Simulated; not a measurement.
AlBrClFH$_{4}$OSi

```yaml
atoms:
  - { symbol: Al, position_ang: [0.2052, -0.1580, 0.2775] }
  - { symbol: Cl, position_ang: [0.7859, -0.5129, 2.2775] }
  - { symbol: F, position_ang: [1.4300, 0.1249, -0.8101] }
  - { symbol: O, position_ang: [-1.2858, -0.7079, -0.2863] }
  - { symbol: Si, position_ang: [-2.7533, -1.2592, -0.7994] }
  - { symbol: H, position_ang: [-3.1284, -2.5051, -0.0696] }
  - { symbol: H, position_ang: [-3.8020, -0.2254, -0.5489] }
  - { symbol: H, position_ang: [-2.7180, -1.5502, -2.2620] }
  - { symbol: Br, position_ang: [-0.4407, 2.5081, 0.7378] }
  - { symbol: H, position_ang: [0.0568, 2.3526, 2.0734] }
```

Method: RKS B3LYP/def2-SVP.

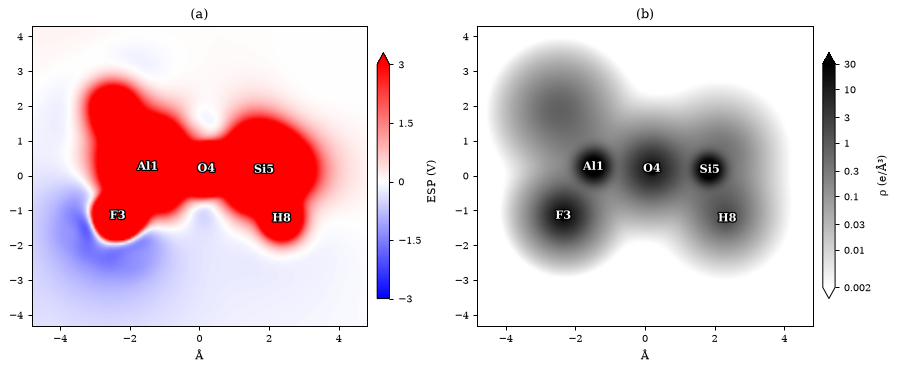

Figure 1. (a) molecular electrostatic potential; (b) electron density on the plane of atoms O4, Si5 and H8.

Interpret the plot.

- The section cuts through Al, F, O, Si and H sites.
- Si–O (1.65 Å): ρ is about 1 e/Å³ halfway.
- Al–F (1.66 Å): ρ at the midpoint is about 0.81 e/Å³.
- Al–O (1.69 Å): the density is about 0.82 e/Å³ at the midpoint.
- Si–H (1.49 Å): ρ is about 0.77 e/Å³ halfway.
- In this plane, outside the dense part of the molecule, the potential is most negative (−1.9 V) near F3.

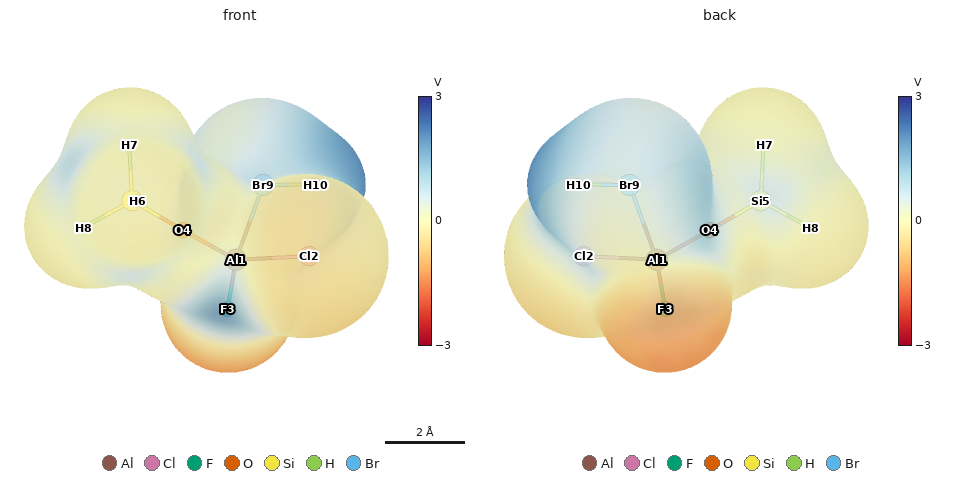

Figure 2. The molecular electrostatic potential painted on the density surface at 0.001 e/bohr³, seen from the front and from behind; the colour scale runs from red (negative) to blue (positive).

Describe the electrostatic potential map.

The most negative region (about −1.4 V) lies over F3, the most positive (about +2.0 V) over H10.

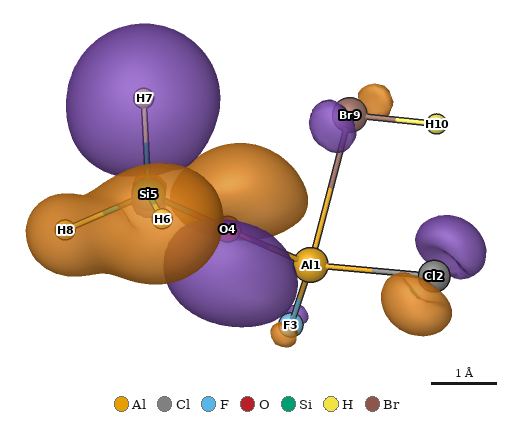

Figure 3. The HOMO−1 at ±0.08 Å⁻³ᐟ² (orange and purple are the two phases), seen at a tilt.

Describe this orbital and give its energy.

It lies mainly on O4 (about 35 %), Si5 (about 20 %), H7 (about 20 %) and H6 (about 10 %). Its energy is −8.47 eV.

Run time: the B3LYP/def2-SVP relaxation behind this (10 atoms in its input) took 36 s (wall time) on 4 threads of Arm Neoverse V2, with a peak memory of 0.38 GiB. Command: `dft run input.yaml --threads 4 --pin off --max-ram 5120MiB --backend cpu --events-out ev --progress --plain --runs-dir out`. The host was shared, and the program was a development build.
